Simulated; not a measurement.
# Sr2Mo: a trial structure relaxed, part 2 of 3

Aim: relax a trial structure of Sr2Mo and see where it ends.

DFT PBE, scalar-relativistic, plane waves, PAW. The steps go on from the part before.

### 3 Coarse relaxation

File input.yaml:

```yaml
crystal:
  lattice:
    - [4.0663141, 0.0, 0.0]
    - [-2.03315705, 3.52153131, 0.0]
    - [0.0, 0.0, 8.98791252]
  atoms:
    - { symbol: Sr, position: [0.66666667, 0.33333333, 0.69313919] }
    - { symbol: Sr, position: [0.33333333, 0.66666667, 0.30686081] }
    - { symbol: Mo, position: [0.0, 0.0, 0.0] }
basis:
  ecutwfc: 420
kpoints:
  mp_grid: { grid: [6, 6, 2] }
hamiltonian:
  xc: pbe
scf:
  occupations: { method: gaussian, width: 0.1 }
  lower_state_search: "off"
output:
  forces: true
  stress: true
  eigenvalues: true
relax:
  adjacent_minimum: "off"
  f_tol: 0.04
  max_steps: 70
  cell: { stress_tol: 0.4 }
```

Command:

```bash
$ dft run input.yaml --threads 1 --pin off --max-ram 2048MiB --backend cpu --events-out ev --progress --plain --runs-dir out
```

The program printed:

```text
Warning: RAYON_NUM_THREADS=1 ignored (pool sized by the plan → 1); use --threads N
Engine: dft, aarch64-unknown-linux-gnu
Pseudopotentials: kind: paw
Pseudopotential: Sr, paw, valence charge 10, recommended cutoff 420 eV (normal), Sr.paw
Pseudopotential: Mo, paw, valence charge 14, recommended cutoff 420 eV (normal), Mo.paw
Functional definition: PBE
  parameter kappa = 0.804
  parameter beta = 0.06672455060314922
  exchange = pbe_x(kappa = kappa, mu = beta*pi^2/3)
  correlation = pbe_c(beta = beta)
Crystal: 3 atoms, lattice volume = 128.704 Å³
Basis set: ecut = 420 eV, 2515 PW (Γ), exchange–correlation on 60×60×128 points (8 copies of the dense FFT grid, shifted against one another)
Bands: 21, of which v1, the nominal top of the filled ones, is band 17 counted from 1 (16 counted from 0)
Symmetry: 12 space group operations
Space group: P-3m1 (ITA 164), of the structure as read, at distance tolerance 5.0e-5 Å
k-points: 14 of 72
Non-local potential: Sr, projectors of the file, l = 0: 3, l = 1: 2, l = 2: 2
Non-local potential: Mo, projectors of the file, l = 0: 3, l = 1: 2, l = 2: 2, l = 3: 1
PAW form: soft (Blöchl's): semilocal exchange-correlation on the pseudo side does not see the compensation charge
PAW one-centre angular grid: Sr, 110 points (default); XC on 64 Gauss nodes
PAW one-centre angular grid: Mo, 590 points (default); XC on 64 Gauss nodes
Initial density: superposition of atomic densities (neutral atoms: chi_scale 0, normalization atom), corrected by the library's trained network
Initial wavefunctions: pseudopotential atomic-orbital guess
Functional: x = pbe(κ = 0.804, μ = 0.2195149727645171), c = pbe(β = 0.06672455060314922)
SCF iter   1: F=—  HF=-12039.967108 eV  |F-HF|=—  |Δ(HF+E_count)|=         —  Δρ=8.53e-3  dr2=5.31e-1  ethr=1.77e-3  ⟨swp⟩=6.7  Hψ=1570  notcnv=0
preconditioner: auto → Kerker (q_TF=auto, 2.185 Å⁻¹)  [metal: Δε(μ)=0.095 eV  Ē_g=1.602 eV  σ=0.100 eV  W_gap=0.43  n_scr=24 (ndim 8)  ℏωp=10.4 eV  f_vac=0.000  D(μ)=7.82/eV (n_scr^D=68)]
SCF iter   2: F=—  HF=-12039.948798 eV  |F-HF|=—  |Δ(HF+E_count)|=   1.83e-2  Δρ=3.47e-3  dr2=5.79e-2  ethr=1.56e-3  ⟨swp⟩=1.2  Hψ=409  notcnv=0
SCF iter   3: F=—  HF=-12039.945418 eV  |F-HF|=—  |Δ(HF+E_count)|=   3.38e-3  Δρ=1.06e-3  dr2=5.26e-3  ethr=1.70e-4  ⟨swp⟩=1.0  Hψ=294  notcnv=0
SCF iter   4: F=—  HF=-12039.944946 eV  |F-HF|=—  |Δ(HF+E_count)|=   4.72e-4  Δρ=3.52e-4  dr2=4.21e-4  ethr=1.55e-5  ⟨swp⟩=2.0  Hψ=358  notcnv=0
SCF iter   5: F=—  HF=-12039.944922 eV  |F-HF|=—  |Δ(HF+E_count)|=   2.44e-5  Δρ=1.79e-4  dr2=4.98e-5  ethr=1.24e-6  ⟨swp⟩=2.6  Hψ=446  notcnv=0
SCF iter   6: F=—  HF=-12039.944919 eV  |F-HF|=—  |Δ(HF+E_count)|=   2.09e-6  Δρ=3.46e-5  dr2=1.65e-6  ethr=1.46e-7  ⟨swp⟩=2.2  Hψ=524  notcnv=0
SCF iter   7: F=—  HF=-12039.944919 eV  |F-HF|=—  |Δ(HF+E_count)|=   4.13e-8  Δρ=9.16e-6  dr2=1.39e-7  ethr=4.85e-9  ⟨swp⟩=2.1  Hψ=378  notcnv=0
SCF iter   8: F=-12039.944919 eV  HF=-12039.944919 eV  |F-HF|=7.28e-11  |Δ(HF+E_count)|=   6.46e-9  Δρ=2.03e-6  dr2=5.47e-9  ethr=2.94e-10  ⟨swp⟩=7.1  Hψ=1490  notcnv=0
SCF 1 converged in 8 iterations: F = -12039.944919 eV  dr2 = 5.47e-9
relax step   1: F+E_penalty+E_count = -12039.94491950 eV  Δ(F+E_penalty+E_count) = +0.000e0 eV  max|allowed force component| = 1.100e0 eV/Å  Δτ_max = 0.0000 Å  P = -5.368 GPa  Ω = 128.704 Å³  (8 SCF iters, dr2 threshold 1.00e-7 eV, accepted)
Crystal: 3 atoms, lattice volume = 116.436 Å³
Basis set: ecut = 420 eV, 2285 PW (Γ), exchange–correlation on 60×60×128 points (8 copies of the dense FFT grid, shifted against one another)
Initial density: handed on by an earlier stage of this run
Initial wavefunctions: those handed on with the density
iter 1 solved again at ethr=2.48e-3 eV; its pass at ethr=3.10e-3 eV (dr2=8.42e-1 eV) is discarded
SCF iter   1: F=—  HF=-12040.768347 eV  |F-HF|=—  |Δ(HF+E_count)|=         —  Δρ=1.06e-2  dr2=7.76e-1  ethr=2.48e-3  ⟨swp⟩=1.0  Hψ=2120  notcnv=0
preconditioner: auto → Kerker (q_TF=auto, 2.222 Å⁻¹)  [metal: Δε(μ)=0.012 eV  Ē_g=1.885 eV  σ=0.100 eV  W_gap=0.07  n_scr=24 (ndim 8)  ℏωp=10.9 eV  f_vac=0.000  D(μ)=6.87/eV (n_scr^D=56)]
SCF iter   2: F=—  HF=-12040.701480 eV  |F-HF|=—  |Δ(HF+E_count)|=   6.69e-2  Δρ=5.99e-3  dr2=3.51e-1  ethr=2.28e-3  ⟨swp⟩=1.0  Hψ=294  notcnv=0
SCF iter   3: F=—  HF=-12040.647239 eV  |F-HF|=—  |Δ(HF+E_count)|=   5.42e-2  Δρ=1.49e-3  dr2=3.95e-3  ethr=1.03e-3  ⟨swp⟩=2.8  Hψ=407  notcnv=0
SCF iter   4: F=—  HF=-12040.646716 eV  |F-HF|=—  |Δ(HF+E_count)|=   5.23e-4  Δρ=6.10e-4  dr2=4.14e-4  ethr=1.16e-5  ⟨swp⟩=2.0  Hψ=456  notcnv=0
SCF iter   5: F=—  HF=-12040.646679 eV  |F-HF|=—  |Δ(HF+E_count)|=   3.72e-5  Δρ=2.10e-4  dr2=1.60e-4  ethr=1.22e-6  ⟨swp⟩=2.4  Hψ=461  notcnv=0
SCF iter   6: F=—  HF=-12040.646664 eV  |F-HF|=—  |Δ(HF+E_count)|=   1.51e-5  Δρ=5.53e-5  dr2=4.61e-6  ethr=4.69e-7  ⟨swp⟩=1.6  Hψ=316  notcnv=0
SCF iter   7: F=—  HF=-12040.646664 eV  |F-HF|=—  |Δ(HF+E_count)|=   6.49e-7  Δρ=1.66e-5  dr2=4.44e-7  ethr=1.36e-8  ⟨swp⟩=2.4  Hψ=454  notcnv=0
SCF iter   8: F=-12040.646664 eV  HF=-12040.646664 eV  |F-HF|=4.83e-9  |Δ(HF+E_count)|=   2.03e-8  Δρ=5.16e-6  dr2=4.28e-8  ethr=8.82e-10  ⟨swp⟩=6.6  Hψ=1345  notcnv=0
SCF 2 converged in 8 iterations: F = -12040.646664 eV  dr2 = 4.28e-8
relax step   2: F+E_penalty+E_count = -12040.64666420 eV  Δ(F+E_penalty+E_count) = -7.017e-1 eV  max|allowed force component| = 5.354e-1 eV/Å  Δτ_max = 0.1949 Å  P = -4.014 GPa  Ω = 116.436 Å³  energy of the carried Pulay correction = +4.770e-4 eV  (8 SCF iters, dr2 threshold 3.00e-7 eV, accepted)
Crystal: 3 atoms, lattice volume = 101.817 Å³
Basis set: ecut = 420 eV, 1997 PW (Γ), exchange–correlation on 60×60×128 points (8 copies of the dense FFT grid, shifted against one another)
iter 1 solved again at ethr=1.39e-3 eV; its pass at ethr=3.10e-3 eV (dr2=4.71e-1 eV) is discarded
SCF iter   1: F=—  HF=-12041.010752 eV  |F-HF|=—  |Δ(HF+E_count)|=         —  Δρ=1.36e-2  dr2=4.83e-1  ethr=1.39e-3  ⟨swp⟩=1.0  Hψ=1990  notcnv=0
preconditioner: auto → Kerker (q_TF=auto, 2.272 Å⁻¹)  [metal: Δε(μ)=0.040 eV  Ē_g=2.054 eV  σ=0.100 eV  W_gap=0.22  n_scr=24 (ndim 8)  ℏωp=11.6 eV  f_vac=0.000  D(μ)=5.73/eV (n_scr^D=50)]
SCF iter   2: F=—  HF=-12040.958691 eV  |F-HF|=—  |Δ(HF+E_count)|=   5.21e-2  Δρ=5.24e-3  dr2=5.42e-2  ethr=1.39e-3  ⟨swp⟩=1.9  Hψ=373  notcnv=0
SCF iter   3: F=—  HF=-12040.948971 eV  |F-HF|=—  |Δ(HF+E_count)|=   9.72e-3  Δρ=1.79e-3  dr2=1.41e-2  ethr=1.59e-4  ⟨swp⟩=1.9  Hψ=346  notcnv=0
SCF iter   4: F=—  HF=-12040.946763 eV  |F-HF|=—  |Δ(HF+E_count)|=   2.21e-3  Δρ=5.97e-4  dr2=1.82e-3  ethr=4.14e-5  ⟨swp⟩=1.9  Hψ=352  notcnv=0
SCF iter   5: F=—  HF=-12040.946564 eV  |F-HF|=—  |Δ(HF+E_count)|=   1.99e-4  Δρ=1.50e-4  dr2=2.66e-5  ethr=5.35e-6  ⟨swp⟩=1.7  Hψ=325  notcnv=0
SCF iter   6: F=—  HF=-12040.946570 eV  |F-HF|=—  |Δ(HF+E_count)|=   6.33e-6  Δρ=4.14e-5  dr2=1.98e-6  ethr=7.82e-8  ⟨swp⟩=2.4  Hψ=545  notcnv=0
SCF iter   7: F=-12040.946570 eV  HF=-12040.946570 eV  |F-HF|=1.03e-8  |Δ(HF+E_count)|=   8.39e-8  Δρ=9.78e-6  dr2=1.06e-7  ethr=8.82e-10  ⟨swp⟩=7.4  Hψ=1543  notcnv=0
SCF 3 converged in 7 iterations: F = -12040.946570 eV  dr2 = 1.06e-7
relax step   3: F+E_penalty+E_count = -12040.94657033 eV  Δ(F+E_penalty+E_count) = -2.999e-1 eV  max|allowed force component| = 1.397e-1 eV/Å  Δτ_max = 0.0986 Å  P = -0.553 GPa  Ω = 101.817 Å³  energy of the carried Pulay correction = +1.112e-3 eV  (7 SCF iters, dr2 threshold 3.00e-7 eV, accepted)
Crystal: 3 atoms, lattice volume = 95.229 Å³
Basis set: ecut = 420 eV, 1835 PW (Γ), exchange–correlation on 60×60×128 points (8 copies of the dense FFT grid, shifted against one another)
SCF iter   1: F=—  HF=-12041.341844 eV  |F-HF|=—  |Δ(HF+E_count)|=         —  Δρ=3.21e-2  dr2=6.67e0  ethr=3.10e-3  ⟨swp⟩=7.3  Hψ=1554  notcnv=0
preconditioner: auto → Kerker (q_TF=auto, 2.298 Å⁻¹)  [metal: Δε(μ)=0.023 eV  Ē_g=2.050 eV  σ=0.100 eV  W_gap=0.13  n_scr=24 (ndim 8)  ℏωp=12.0 eV  f_vac=0.000  D(μ)=5.72/eV (n_scr^D=50)]
SCF iter   2: F=—  HF=-12041.064749 eV  |F-HF|=—  |Δ(HF+E_count)|=   2.77e-1  Δρ=1.10e-2  dr2=9.54e-1  ethr=3.10e-3  ⟨swp⟩=1.5  Hψ=418  notcnv=0
SCF iter   3: F=—  HF=-12041.013902 eV  |F-HF|=—  |Δ(HF+E_count)|=   5.08e-2  Δρ=2.34e-3  dr2=4.03e-2  ethr=2.81e-3  ⟨swp⟩=1.0  Hψ=294  notcnv=0
SCF iter   4: F=—  HF=-12041.009862 eV  |F-HF|=—  |Δ(HF+E_count)|=   4.04e-3  Δρ=5.30e-4  dr2=4.50e-4  ethr=1.19e-4  ⟨swp⟩=1.1  Hψ=328  notcnv=0
SCF iter   5: F=—  HF=-12041.009915 eV  |F-HF|=—  |Δ(HF+E_count)|=   5.28e-5  Δρ=2.03e-4  dr2=4.55e-5  ethr=1.32e-6  ⟨swp⟩=2.9  Hψ=577  notcnv=0
SCF iter   6: F=—  HF=-12041.009907 eV  |F-HF|=—  |Δ(HF+E_count)|=   8.09e-6  Δρ=7.34e-5  dr2=1.89e-5  ethr=1.34e-7  ⟨swp⟩=2.5  Hψ=462  notcnv=0
SCF iter   7: F=-12041.009906 eV  HF=-12041.009906 eV  |F-HF|=2.14e-8  |Δ(HF+E_count)|=   1.18e-6  Δρ=1.35e-5  dr2=2.77e-7  ethr=8.82e-10  ⟨swp⟩=7.0  Hψ=1642  notcnv=0
SCF 4 converged in 7 iterations: F = -12041.009906 eV  dr2 = 2.77e-7
relax step   4: F+E_penalty+E_count = -12041.00990585 eV  Δ(F+E_penalty+E_count) = -6.334e-2 eV  max|allowed force component| = 3.565e-2 eV/Å  Δτ_max = 0.0455 Å  P = +0.485 GPa  Ω = 95.229 Å³  energy of the carried Pulay correction = +1.425e-3 eV  (7 SCF iters, dr2 threshold 3.00e-7 eV, accepted)
Crystal: 3 atoms, lattice volume = 97.337 Å³
iter 1 solved again at ethr=5.94e-4 eV; its pass at ethr=3.10e-3 eV (dr2=2.02e-1 eV) is discarded
SCF iter   1: F=—  HF=-12041.024698 eV  |F-HF|=—  |Δ(HF+E_count)|=         —  Δρ=5.66e-3  dr2=2.05e-1  ethr=5.94e-4  ⟨swp⟩=1.0  Hψ=1722  notcnv=0
preconditioner: auto → Kerker (q_TF=auto, 2.290 Å⁻¹)  [metal: Δε(μ)=0.039 eV  Ē_g=2.149 eV  σ=0.100 eV  W_gap=0.22  n_scr=24 (ndim 8)  ℏωp=11.9 eV  f_vac=0.000  D(μ)=4.76/eV (n_scr^D=50)]
SCF iter   2: F=—  HF=-12041.013781 eV  |F-HF|=—  |Δ(HF+E_count)|=   1.09e-2  Δρ=1.87e-3  dr2=3.23e-2  ethr=5.94e-4  ⟨swp⟩=1.0  Hψ=294  notcnv=0
SCF iter   3: F=—  HF=-12041.011618 eV  |F-HF|=—  |Δ(HF+E_count)|=   2.16e-3  Δρ=4.31e-4  dr2=1.57e-3  ethr=9.49e-5  ⟨swp⟩=1.0  Hψ=294  notcnv=0
SCF iter   4: F=—  HF=-12041.011484 eV  |F-HF|=—  |Δ(HF+E_count)|=   1.34e-4  Δρ=1.16e-4  dr2=2.15e-5  ethr=4.62e-6  ⟨swp⟩=1.4  Hψ=300  notcnv=0
SCF iter   5: F=—  HF=-12041.011490 eV  |F-HF|=—  |Δ(HF+E_count)|=   6.17e-6  Δρ=3.10e-5  dr2=9.33e-7  ethr=6.32e-8  ⟨swp⟩=2.7  Hψ=469  notcnv=0
SCF iter   6: F=-12041.011490 eV  HF=-12041.011490 eV  |F-HF|=8.24e-8  |Δ(HF+E_count)|=   9.72e-8  Δρ=9.77e-6  dr2=1.44e-7  ethr=8.82e-10  ⟨swp⟩=7.5  Hψ=1586  notcnv=0
SCF 5 converged in 6 iterations: F = -12041.011490 eV  dr2 = 1.44e-7
relax step   5: F+E_penalty+E_count = -12041.01148987 eV  Δ(F+E_penalty+E_count) = -1.584e-3 eV  max|allowed force component| = 5.709e-3 eV/Å  Δτ_max = 0.0140 Å  P = -0.152 GPa  Ω = 97.337 Å³  energy of the carried Pulay correction = +1.323e-3 eV  (6 SCF iters, dr2 threshold 3.00e-7 eV, accepted)
Basis set: ecut = 420 eV, 1835 PW (Γ), exchange–correlation on 48×48×120 points (8 copies of the dense FFT grid, shifted against one another)
Initial wavefunctions: pseudopotential atomic-orbital guess (no wavefunctions were taken with the density)
iter 1 solved again at ethr=2.15e-6 eV; its pass at ethr=3.10e-3 eV (dr2=7.30e-4 eV) is discarded
SCF iter   1: F=—  HF=-12041.010584 eV  |F-HF|=—  |Δ(HF+E_count)|=         —  Δρ=1.71e-4  dr2=3.31e-6  ethr=2.15e-6  ⟨swp⟩=3.1  Hψ=2380  notcnv=0
eigensolver tolerance schedule: the retry pair's looser diagonalisation over-reported the residual by 219.17 of it (diagonalisation noise at 0.18 of the residual, at the tolerance the schedule requests for it); recorded, not acted on — ethr = c·dr2/N_el stays at c = 1.0e-1
preconditioner: auto → Kerker (q_TF=auto, 2.290 Å⁻¹)  [metal: Δε(μ)=0.045 eV  Ē_g=2.122 eV  σ=0.100 eV  W_gap=0.25  n_scr=24 (ndim 8)  ℏωp=11.9 eV  f_vac=0.000  D(μ)=4.06/eV (n_scr^D=36)]
SCF iter   2: F=—  HF=-12041.010608 eV  |F-HF|=—  |Δ(HF+E_count)|=   2.43e-5  Δρ=8.86e-5  dr2=9.16e-7  ethr=9.75e-9  ⟨swp⟩=2.1  Hψ=533  notcnv=0
SCF iter   3: F=—  HF=-12041.010610 eV  |F-HF|=—  |Δ(HF+E_count)|=   1.55e-6  Δρ=1.32e-5  dr2=6.30e-7  ethr=2.69e-9  ⟨swp⟩=2.0  Hψ=534  notcnv=0
SCF iter   4: F=—  HF=-12041.010610 eV  |F-HF|=—  |Δ(HF+E_count)|=   3.57e-8  Δρ=3.55e-6  dr2=1.29e-8  ethr=1.85e-9  ⟨swp⟩=1.7  Hψ=325  notcnv=0
SCF iter   5: F=—  HF=-12041.010610 eV  |F-HF|=—  |Δ(HF+E_count)|=   1.70e-9  Δρ=1.15e-6  dr2=3.75e-9  ethr=3.81e-11  ⟨swp⟩=1.2  Hψ=297  notcnv=0
SCF iter   6: F=-12041.010610 eV  HF=-12041.010610 eV  |F-HF|=2.29e-10  |Δ(HF+E_count)|=  5.09e-11  Δρ=4.56e-7  dr2=4.89e-10  ethr=5.65e-12  ⟨swp⟩=5.0  Hψ=1144  notcnv=0
SCF 6 converged in 6 iterations: F = -12041.010610 eV  dr2 = 4.89e-10
relax step   6: F+E_penalty+E_count = -12041.01060980 eV  Δ(F+E_penalty+E_count) = +8.801e-4 eV  max|allowed force component| = 5.942e-3 eV/Å  Δτ_max = 0.0000 Å  P = -0.156 GPa  Ω = 97.337 Å³  stress off target by 2.80e-1 GPa  SCF on the basis re-selected at this cell (its energy is not comparable with the rows above)  (6 SCF iters)
basis re-selected at this cell: Δ(F+E_penalty+E_count) = +8.801e-4 eV, ΔP = -0.005 GPa vs the last step (what re-selecting the basis moved, of the pressure what is left beyond the Pulay correction that the steps carried, after the strain that the cell walked since its last selection, with what the two solves' SCF thresholds leave and, on support functions, any second-order correction that the steps lacked; it is no measure of the basis error at this ecutwfc). The dense FFT grid was sized anew with the basis: this SCF ran on 24×24×60 points, the steps before it on 30×30×64, so part of this shift can come from that change (see relax.cell in the input reference). This SCF's stress stands 2.80e-1 GPa from its target on what of the cell is left free (relax.cell.stress_tol is 4.00e-1 GPa) and its largest allowed force component is 5.94e-3 eV/Å (relax.f_tol is 4.00e-2 eV/Å): within both
SCF converged after 6 iterations
Free energy (F): -12041.010610 eV
Harris-Foulkes:  -12041.010610 eV  (|F-HF|=2.29e-10)
Internal energy: -12040.990306 eV  (E = F + TS)
E sigma→0 (E₀):  -12041.000458 eV
Entropy (-TS):   -0.020304 eV (-6.768 meV/atom)
Fermi energy:    9.137507 eV
--- Per-component energies (eV) ---
  E_band       = -383.337396
  E_kinetic    = 927.192852
  E_local      = -3171.274479  (includes V_loc(G=0)·N_el)
  E_nonlocal   = 551.073071
  E_hartree    = 1041.476117
  E_xc         = -526.016728
  E_vxc        = -547.650556  (∫ρ·V_xc dr)
  E_paw        = -8591.178350  (= ΣΔE_a)
  E_vpaw       = -225.630122  (= ΣTr[D̂ρ^β])
  E_aug_tail   = 0.000040  (compensation charges beyond the density's cutoff)
  E_ewald      = -2272.262830
  E_smearing   = -0.020304  (= −TS)
  E_closure    = 0.000000  (closes the sum)
  Σ components = -12041.010610   (vs F -12041.010610, Δ=0.00e0)
--- Forces (eV/Å), atoms counted from 1 ---
  atom   1  Sr     0.00000000    -0.00000000    -0.00594218
  atom   2  Sr     0.00000000     0.00000000     0.00594218
  atom   3  Mo     0.00000000     0.00000000     0.00000000
  max |Σ_I F_I| component: 1.85e-17 eV/Å
--- Stress (GPa, compression-positive) ---
       -0.094583       0.000000       0.000000
        0.000000      -0.094583      -0.000000
       -0.000000      -0.000000      -0.280302
  P = ⅓ Tr σ = -0.1565 GPa (-1.565 kbar)
--- Band table (eV; the first three rows and the last of 14) ---
  k-point 0: bands = ["-51.4847", "-26.4055", "-26.3901", "-25.5243", "-25.5243", "-25.4619", "-8.4809", "-8.3432", "-8.1157", "-8.1157", "-8.1081", "-8.1081", "4.9345", "6.8843", "7.1453", "8.6025", "8.9474", "8.9474", "9.4564", "9.4564", "11.1745"]
  k-point 1: bands = ["-51.4847", "-26.4103", "-26.3851", "-25.5244", "-25.5244", "-25.4620", "-8.4431", "-8.3822", "-8.1127", "-8.1127", "-8.1111", "-8.1111", "5.3579", "5.9642", "7.2103", "8.9486", "8.9486", "9.4617", "9.4617", "9.5574", "10.4652"]
  k-point 2: bands = ["-51.4831", "-26.3785", "-26.3682", "-25.5442", "-25.5298", "-25.4635", "-8.4346", "-8.3364", "-8.3296", "-8.3160", "-8.1631", "-8.1561", "5.5321", "7.3034", "7.6902", "8.4974", "8.6910", "9.2474", "9.2629", "9.4541", "11.2414"]
  k-point 13: bands = ["-51.4774", "-26.2858", "-26.2858", "-25.5806", "-25.5806", "-25.4717", "-8.6939", "-8.6917", "-8.6871", "-8.6871", "-8.2525", "-8.2525", "8.1195", "8.1246", "8.1246", "8.5063", "8.5063", "9.8570", "10.2767", "10.2767", "10.8372"]
--- Relaxed structure (5 steps of the walk, 5 accepted, 1 SCFs on fresh bases) ---
  F+E_penalty+E_count = -12041.01060980 eV   max|allowed force component| = 5.942e-3 eV/Å   (the final SCF, on the basis selected at the relaxed cell)
  cell:  # Å, volume = 97.3369 Å³
    - [3.577201864413549, 5.5106713596876636e-49, -7.456792231118651e-17]
    - [-1.7886009322067744, 3.0979476890471904, 3.728396115559325e-17]
    - [-1.6482001785499316e-16, -4.5713129570691806e-33, 8.783341436814673]
  atoms:
    - { symbol: Sr, position: [0.6666666666666667, 0.33333333333333337, 0.7222976288209526] }
    - { symbol: Sr, position: [0.33333333333333337, 0.6666666666666667, 0.2777023711790474] }
    - { symbol: Mo, position: [-7.612248036914584e-34, 6.684348850360433e-35, -1.0293667765407858e-18] }
```

Run time: 14 s. Hardware: 1 thread of Arm Neoverse V1, shared host; peak memory 0.37 GiB.

The steps of the relaxation:

```csv
step,E - E(step 1) (eV/cell),largest force component (eV/Å),pressure (GPa),volume (Å³)
1,0.0000,1.0995,-5.37,128.70
2,-0.7017,0.5354,-4.01,116.44
3,-1.0017,0.1397,-0.55,101.82
4,-1.0650,0.0357,0.48,95.23
5,-1.0666,0.0057,-0.15,97.34
6,-1.0657,0.0059,-0.16,97.34
```

Step 1 is the start. Step 6 repeats the geometry before it on a plane-wave basis chosen anew for that cell, so its energy need not be comparable with the rows above.

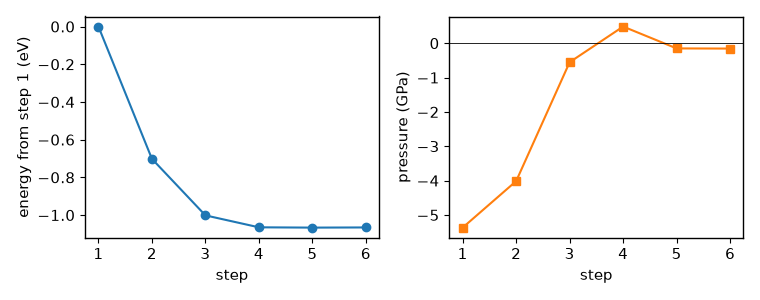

Energy and pressure along the relaxation.

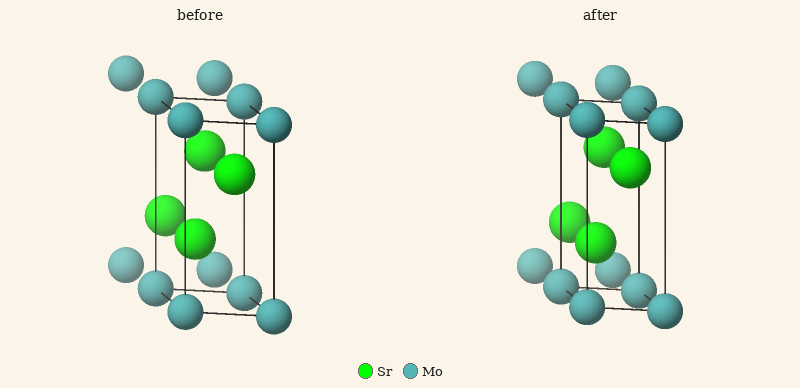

Before and after, at one scale.

|  | before | after | change |
| --- | --- | --- | --- |
| a (Å) | 4.066 | 3.577 | -12.0 % |
| b (Å) | 4.066 | 3.577 | -12.0 % |
| c (Å) | 8.988 | 8.783 | -2.3 % |
| volume (Å³/atom) | 42.90 | 32.45 | -24.4 % |
| shortest distance (Å) | 3.622 | 3.196 | -11.8 % |
| space group (0.01 Å) | P-3m1 | P-3m1 | same |

Forces and stress were held to the start's 12 operations: a distortion of lower symmetry was not tested.

(Continued in part 3 of 3.)
